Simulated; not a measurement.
# C2H6BF: molecular dynamics, part 2 of 2

The plan is to follow the molecule's vibrations and see whether its bonds hold. The start is relaxed first. Runs: 150 steps of 0.5 fs under a Langevin thermostat at 200 K; 150 steps of 0.5 fs at constant energy, with velocities drawn for 100 K. SMILES of the start: CB(C)F.

RKS revPBE-D4/def2-SVP. The steps go on from the part before.

**9. What the atoms did**

The trajectory, every 11 steps (energies from step 0):

| time (fs) | T (K) | potential energy change (meV/atom) | total energy change (meV/atom) |
| --- | --- | --- | --- |
| 0.0 | 100 | 0.0 | 0.00 |
| 5.5 | 47 | 5.5 | 0.02 |
| 11.0 | 68 | 3.3 | 0.01 |
| 16.5 | 51 | 5.1 | 0.01 |
| 22.0 | 55 | 4.7 | 0.01 |
| 27.5 | 52 | 5.0 | 0.01 |
| 33.0 | 48 | 5.4 | 0.02 |
| 38.5 | 80 | 2.1 | 0.01 |
| 44.0 | 47 | 5.5 | 0.02 |
| 49.5 | 72 | 2.9 | 0.01 |
| 55.0 | 46 | 5.6 | 0.02 |
| 60.5 | 54 | 4.8 | 0.01 |
| 66.0 | 35 | 6.7 | 0.02 |
| 71.5 | 56 | 4.5 | 0.02 |
| 75.0 | 60 | 4.1 | 0.02 |

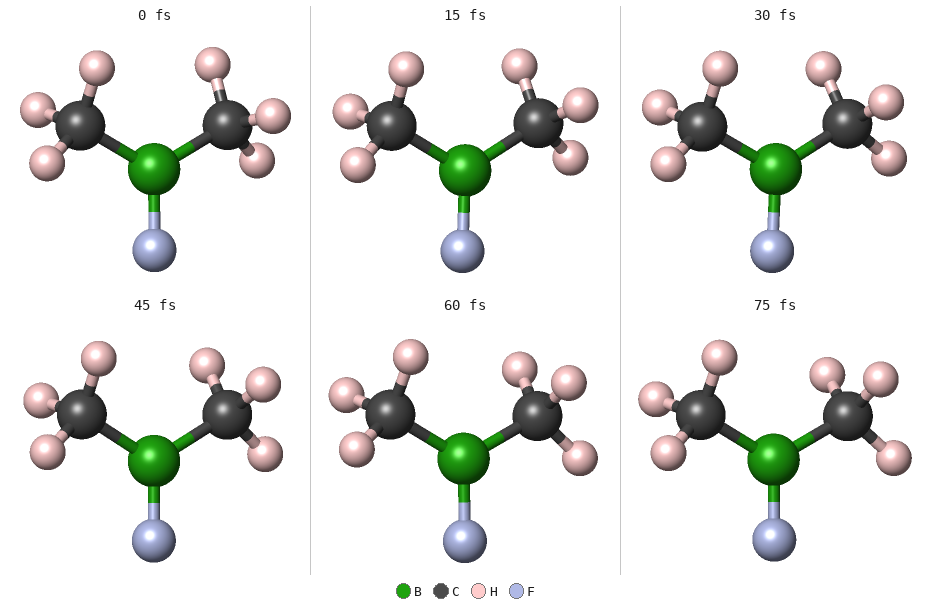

The system at six times, viewed from a chosen angle. Sticks join atoms within a bonding distance in each frame.

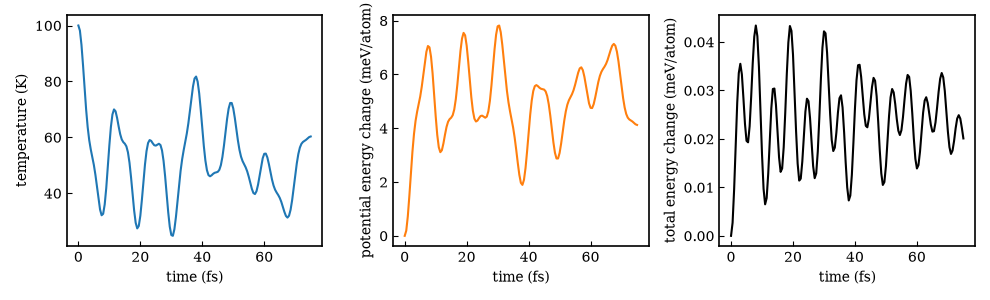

Time series of the run, each on its own scale.

**10. Snapshots as a file**

Positions (Å) and forces (eV/Å):

```xyz
10
time_fs=9.5 T=49 dE=0.0526
B     0.059    0.026    0.019   -0.889   -0.458   -0.482
C    -0.022   -0.041    1.585    0.490    0.408    0.087
H    -1.000   -0.354    1.968   -0.287   -0.282    0.155
H     0.817   -0.576    2.079   -0.146   -0.172   -0.116
H     0.113    1.005    1.940   -0.034    0.218    0.004
C     1.406    0.011   -0.807   -0.028    0.486   -0.229
H     1.738   -1.038   -0.977   -0.027   -0.021    0.149
H     1.313    0.468   -1.827    0.036   -0.071    0.386
H     2.212    0.527   -0.226   -0.121   -0.197   -0.276
F    -1.155    0.055   -0.647    1.006    0.089    0.322
10
time_fs=19.0 T=27 dE=0.0755
B     0.027    0.007   -0.011    1.112   -0.022    0.906
C    -0.017   -0.031    1.581    0.274   -0.381   -0.464
H    -0.976   -0.402    1.954   -0.531   -0.021    0.184
H     0.774   -0.662    2.046    0.087    0.343   -0.100
H     0.098    1.023    1.904    0.124    0.081    0.249
C     1.416    0.015   -0.804   -0.143    0.601   -0.212
H     1.791   -1.030   -0.849   -0.062   -0.090   -0.205
H     1.351    0.450   -1.841    0.033   -0.409    0.406
H     2.229    0.567   -0.258   -0.452   -0.142   -0.077
F    -1.151    0.062   -0.629   -0.442    0.040   -0.686
10
time_fs=28.0 T=46 dE=0.0559
B     0.048   -0.013    0.004   -0.505    0.638   -0.314
C    -0.022   -0.033    1.565    0.587   -0.110    0.510
H    -0.993   -0.380    1.956   -0.071   -0.164    0.108
H     0.830   -0.615    1.996   -0.294   -0.033    0.040
H     0.135    0.994    1.972   -0.056    0.033   -0.198
C     1.404    0.025   -0.800   -0.051   -0.212   -0.196
H     1.782   -1.020   -0.819    0.169   -0.119    0.158
H     1.371    0.319   -1.873   -0.153    0.204    0.267
H     2.154    0.623   -0.234    0.012   -0.081   -0.192
F    -1.153    0.069   -0.633    0.363   -0.157   -0.180
10
time_fs=37.5 T=81 dE=0.0197
B     0.044    0.006    0.009   -0.421   -0.020   -0.011
C    -0.011   -0.044    1.575    0.015    0.015    0.481
H    -0.979   -0.410    1.989    0.149    0.125   -0.102
H     0.818   -0.638    2.022   -0.060    0.086   -0.059
H     0.140    1.007    1.940   -0.077   -0.225   -0.035
C     1.387    0.013   -0.799   -0.015   -0.018    0.127
H     1.838   -1.000   -0.721   -0.004   -0.072   -0.168
H     1.289    0.315   -1.852    0.022   -0.077   -0.240
H     2.115    0.673   -0.296    0.183    0.184    0.073
F    -1.144    0.072   -0.647    0.208    0.002   -0.067
10
time_fs=47.0 T=57 dE=0.0446
B     0.018    0.024    0.016    0.957   -0.566    0.508
C     0.003   -0.057    1.603   -0.858    0.259   -0.199
H    -0.980   -0.415    2.011    0.366    0.144   -0.118
H     0.822   -0.653    2.043    0.133    0.069   -0.027
H     0.117    1.008    1.934    0.070   -0.226    0.142
C     1.379    0.007   -0.797   -0.270   -0.127    0.054
H     1.879   -0.986   -0.718   -0.126    0.061    0.029
H     1.230    0.239   -1.858   -0.012    0.004   -0.474
H     2.097    0.734   -0.395    0.282    0.248    0.245
F    -1.129    0.074   -0.666   -0.542    0.136   -0.161
10
time_fs=56.0 T=42 dE=0.0607
B     0.041    0.009    0.046   -0.664    0.162   -0.908
C    -0.007   -0.058    1.615   -0.447    0.226    0.147
H    -0.974   -0.419    2.044    0.326   -0.054   -0.140
H     0.856   -0.605    2.017    0.126   -0.419    0.149
H     0.141    0.961    2.035   -0.080    0.207   -0.153
C     1.367    0.017   -0.808    0.183   -0.646    0.243
H     1.872   -0.981   -0.697   -0.045    0.278    0.175
H     1.206    0.122   -1.889   -0.124    0.289   -0.276
H     2.087    0.775   -0.444    0.127    0.045   -0.004
F    -1.130    0.081   -0.686    0.598   -0.089    0.766
10
time_fs=65.5 T=37 dE=0.0654
B     0.031    0.002    0.028    0.182    0.372    0.378
C    -0.016   -0.048    1.631   -0.174   -0.542   -0.683
H    -0.938   -0.497    2.055   -0.141    0.246   -0.113
H     0.813   -0.673    2.001    0.349    0.040    0.144
H     0.118    0.972    2.036    0.001    0.159    0.109
C     1.361    0.012   -0.821    0.314    0.020    0.351
H     1.901   -0.941   -0.584   -0.078    0.099   -0.371
H     1.155    0.132   -1.904    0.177   -0.224    0.025
H     2.089    0.803   -0.509   -0.284   -0.093    0.025
F    -1.112    0.085   -0.679   -0.344   -0.076    0.135
10
time_fs=75.0 T=60 dE=0.0412
B     0.034    0.019    0.029    0.462   -0.293    0.261
C    -0.021   -0.062    1.617    0.132    0.148   -0.406
H    -0.984   -0.442    1.993   -0.127   -0.208    0.089
H     0.834   -0.639    2.028   -0.116   -0.032    0.037
H     0.076    0.963    2.029    0.069    0.172    0.010
C     1.363    0.003   -0.818    0.363    0.252   -0.423
H     1.951   -0.926   -0.651    0.045    0.089    0.258
H     1.194    0.042   -1.925   -0.052    0.182    0.372
H     2.014    0.871   -0.519   -0.134   -0.409   -0.129
F    -1.109    0.086   -0.665   -0.642    0.097   -0.069
```

On run 2: The temperature starts at 100 K and averages 52 K in the second half, where it ranges from 31 to 82 K. About half is expected from a start at a minimum: kinetic energy passes into potential energy until both shares match. The total energy strays from its start by at most 0.04 meV/atom, 0.8 % of the mean kinetic energy, which is good for a step of 0.5 fs. No bond forms or breaks.

**11. Summary of results**

This closing draws on all 2 parts.

```
                                 quantity                                    value
                  relaxation of the start                  7 moves, 0.077 eV lower
                            run 1: length                      150 steps of 0.5 fs
  run 1: temperature, first and last step                            180 and 258 K
          run 1: temperature, second half             mean 151 K, from 86 to 275 K
     run 1: potential energy, second half  +13 meV/atom from this run's first step
            run 1: bonds formed or broken                                        0
                            run 2: length                      150 steps of 0.5 fs
  run 2: temperature, first and last step                             100 and 60 K
          run 2: temperature, second half               mean 52 K, from 31 to 82 K
     run 2: potential energy, second half   +5 meV/atom from this run's first step
run 2: largest change of the total energy                            0.04 meV/atom
            run 2: bonds formed or broken                                        0
```

**Reading.** Mean temperatures of the second halves: 151 K, 52 K. No bond formed or broke in any run. Averages from a run of 75 fs with 10 atoms are rough. The nuclei move classically, without zero-point motion, which matters most for hydrogen.

Wall-clock times with 10 atoms in the input: revPBE-D4/def2-SVP relaxation, 20 s; revPBE-D4/def2-SVP dynamics (2 runs), 5.3 min each. They ran on one thread of Arm Neoverse V2. Launch command: `dft run input.yaml --threads 1 --pin off --max-ram 2048MiB --backend cpu --events-out ev --progress --plain --runs-dir out`. This isn't a like-for-like benchmark. The hosts were shared, so the times are rough. The program was a development build.
